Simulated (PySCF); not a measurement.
C3H5BCl2Ge (SMILES CC#[C][GeH2][B](Cl)Cl)

```xyz
12

C    -2.7865    0.5396    0.3758
C    -1.4483    0.0219    0.1988
C    -0.3361   -0.4216    0.0516
Ge    1.4367   -1.0405   -0.1831
B     2.7533    0.4901   -0.3792
Cl    4.4073    0.2793   -0.0076
Cl    2.2296    2.0185   -0.9319
H    -3.5123   -0.2687    0.2935
H    -2.8794    1.0007    1.3585
H    -2.9994    1.2871   -0.3877
H     1.7393   -1.9585    0.9627
H     1.3970   -1.9485   -1.3775
```

Geometry: GFN2-xTB.

These are results of CAM-B3LYP/def2-SVPD, SCF density, gas phase in PySCF, not measurements.

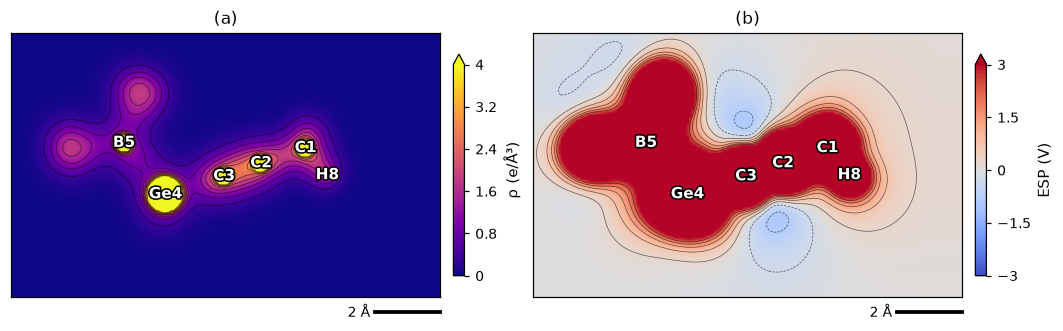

Figure 1. (a) electron density; (b) electrostatic potential on the plane of atoms C3, Ge4 and B5.

> What does the map show?

The plane passes through C, Ge, B and H nuclei.
C–C (1.21 Å): the density is about 2.7 e/Å³ at the midpoint.
C–Ge (1.89 Å): ρ at the midpoint is about 0.92 e/Å³.
Ge–B (2.03 Å): ρ at the midpoint is about 0.82 e/Å³.
C–H (1.09 Å): ρ is about 2 e/Å³ halfway.
In this plane, outside the dense part of the molecule, the potential is most negative (−1.0 V) near C3.

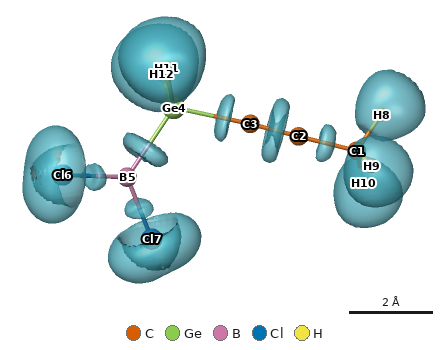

Figure 2. Isosurface of the ELF at 0.85 (cyan), seen across its widest extent. Core shells and regions of very low density are left out.

> Describe the localisation domains.

At this value the surface marks out two regions between bonded B–Cl atoms (shared pairs), one region between bonded B–Ge atoms (shared pairs), two regions between bonded C–C atoms (shared pairs), five regions around hydrogen nuclei, one lobe of the valence shell of C pointing towards Ge (polar bonds) and two rings or bowls of non-bonding electrons around Cl. Along the contacts the grid gives the following. C–C (1.21 Å): the ELF peaks at about 0.85 between the atoms (a multiple bond). B–Cl (1.71 Å): the ELF peaks at about 0.90 between the atoms, as expected for a short, strongly polar bond.

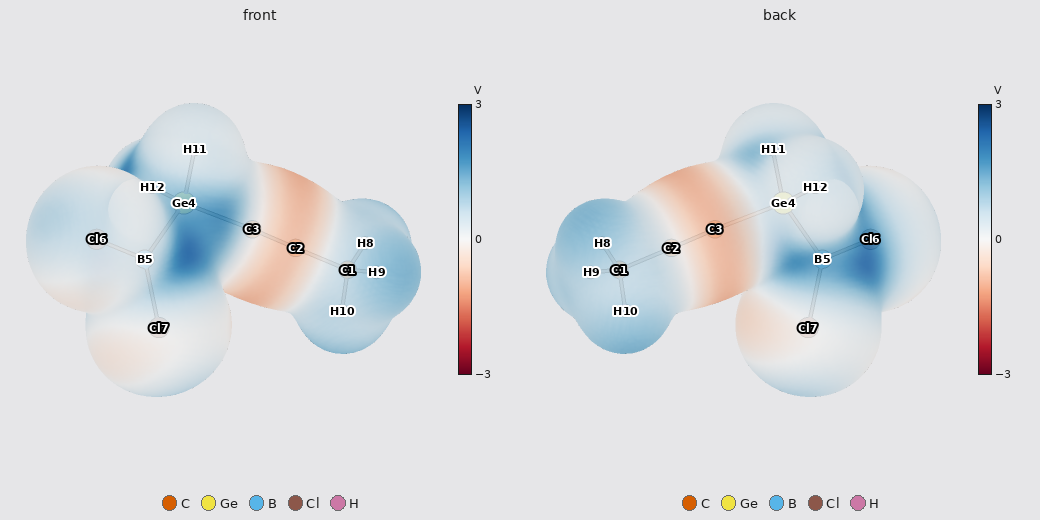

Figure 3. The molecular electrostatic potential painted on the density surface at 0.004 e/bohr³, seen from the front and from behind; the colour scale runs from red (negative) to blue (positive).

> Which sites attract a positive test charge, and which a negative one?

A positive charge is drawn to the negative regions and a negative charge to the positive ones. The most negative region (about −0.9 V) lies over C2 and C3, the most positive (about +2.2 V) over B5. Cl6 shows a σ-hole: about +0.8 V at the tip opposite its bond, against about 0.0 V on its flanks. Cl7 shows a σ-hole: about +0.7 V at the tip opposite its bond, against about −0.1 V on its flanks.

Timing: the TDDFT CAM-B3LYP/def2-SVPD run behind this (12 atoms in its input) took 2.2 min of wall time on one thread of Arm Neoverse V1, with a peak memory of 0.96 GiB. The host was shared with other jobs.
